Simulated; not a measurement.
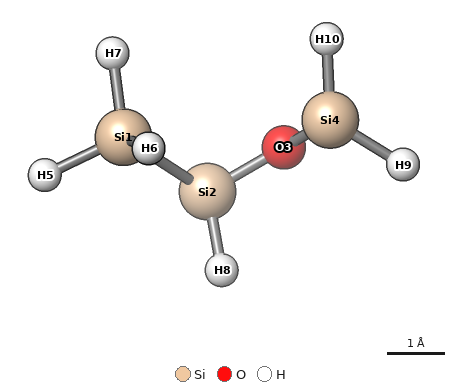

Si3H6O (coarse preliminary run), before the relaxation. A ball-and-stick model, seen at a tilt.

The start comes from a force field.

Theory: RKS PBE-D4/def2-SVP.

The input:
```yaml
crystal:
  periodic: [false, false, false]
  atoms:
    - {symbol: Si, position_ang: [-1.220500, 0.776400, -0.955500]}
    - {symbol: Si, position_ang: [-0.387500, -1.321400, -0.406400]}
    - {symbol: O, position_ang: [1.074800, -1.200400, 0.084600]}
    - {symbol: Si, position_ang: [1.629600, -0.093000, 1.146100]}
    - {symbol: H, position_ang: [-2.608900, 0.632900, -1.602200]}
    - {symbol: H, position_ang: [-1.402100, 1.667700, 0.259700]}
    - {symbol: H, position_ang: [-0.347300, 1.503800, -1.937500]}
    - {symbol: H, position_ang: [-1.201700, -1.886700, 0.657500]}
    - {symbol: H, position_ang: [2.046700, -0.888800, 2.344400]}
    - {symbol: H, position_ang: [2.499900, 0.758400, 0.412200]}
basis:
  gaussian: {orbitals: def2-SVP}
hamiltonian: {xc: pbe, dispersion: d4}
relax: {f_tol: 0.03, max_steps: 200}
```

**Where does the relaxation end?**

Over 15 accepted moves (16 points after the start) the energy falls by 2.761 eV. The largest force component goes from 6.3 to 0.03 eV/Å. The line search rejected the trial step at point 9 of the run, counted from 0. The forces were under the threshold at step 11 (counted from 0), but the run went on from there. H6 moves most after the best rigid fit: 1.16 Å. By element the largest moves are H 1.16 Å, Si 1.11 Å, O 0.39 Å. Some distances before and after: Si2–Si4 2.826 → 2.230 Å, Si2–O3 1.547 → 1.755 Å, O3–Si4 1.631 → 1.734 Å, Si4–H10 1.422 → 1.503 Å. New bonds form: Si2–Si4 (2.83 → 2.23 Å). Among the angles between lasting bonds that change: Si2–O3–Si4 125.5° → 79.5°, H9–Si4–H10 124.1° → 111.1°, O3–Si4–H9 104.8° → 114.1°. The run took of the order of 110 core-seconds on a shared host.

Final geometry:

```xyz
10

Si   -1.4097    0.9100   -0.9908
Si   -0.3531   -0.6142    0.4429
O     1.0633   -1.3656   -0.2713
Si    1.7980   -0.4585    1.0112
H    -2.0740    0.2053   -2.1464
H    -2.4573    1.6782   -0.2249
H    -0.3803    1.8710   -1.5239
H    -1.2771   -1.6092    1.0978
H     2.4582   -1.3062    2.0613
H     2.7149    0.6380    0.5470
```

After the run, drawn alike:

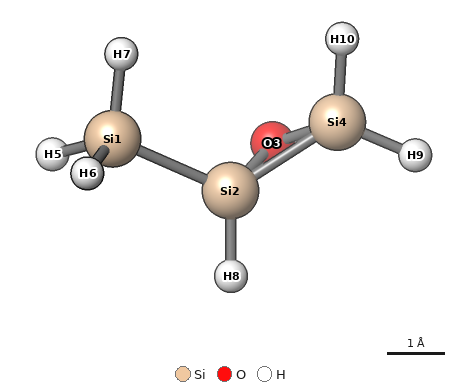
